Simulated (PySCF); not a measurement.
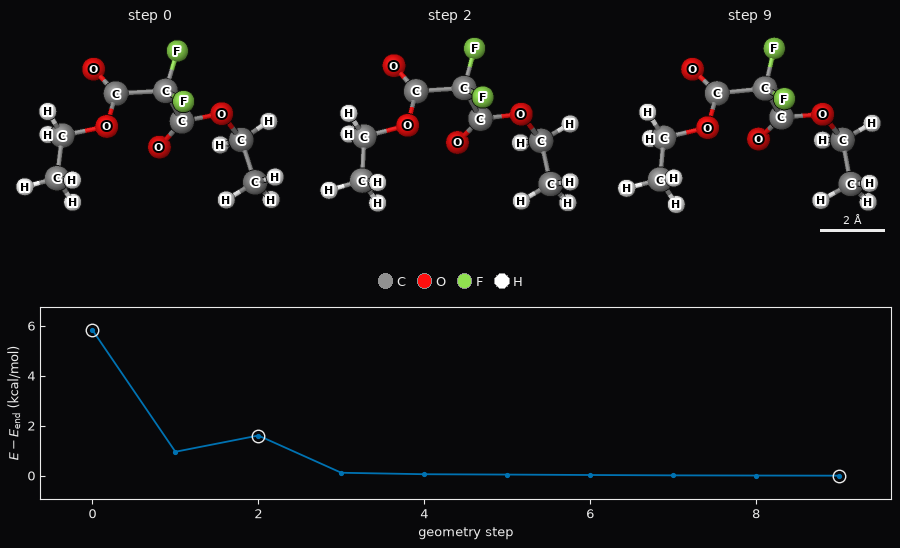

Frames of a relaxation of C₇H₁₀F₂O₄, marked on the history of the run. A ball-and-stick model, seen at a tilt.

The start comes from GFN2-xTB. Its atoms were then displaced at random by about 0.01 Å.

Computed with PySCF 2.14.0, density-fitted response routines, PBE0-D3(BJ)/def2-SVP geometry optimisation, gas phase. 

> What happens along the run?

The largest move after the best rigid fit is that of an O atom, 0.33 Å. Largest moves by element: O 0.33 Å, H 0.28 Å, C 0.15 Å, F 0.14 Å. Near-neighbour distances that change, for instance: C–H 1.042 → 1.100 Å, C–C 1.582 → 1.538 Å, C–O 1.284 → 1.320 Å, C–H 1.118 → 1.099 Å. Bond angles that change, for instance: O–C–O 130.7° → 126.7°, C–C–H 108.1° → 110.8°, O–C–C 107.7° → 110.4°. Over 9 geometry steps the energy falls by 5.83 kcal/mol. From step 0 to 2: an H atom moves most (0.24 Å), energy −4.22 kcal/mol. From step 2 to 9: H atoms move most (0.22 Å), energy −1.61 kcal/mol.

The PBE0-D3(BJ)/def2-SVP geometry optimisation behind this (23 atoms in its input) took 3.1 min of wall time on 2 threads of Intel Xeon Platinum 8488C, with a peak memory of 1.6 GiB. The host was shared, so the time is rough.
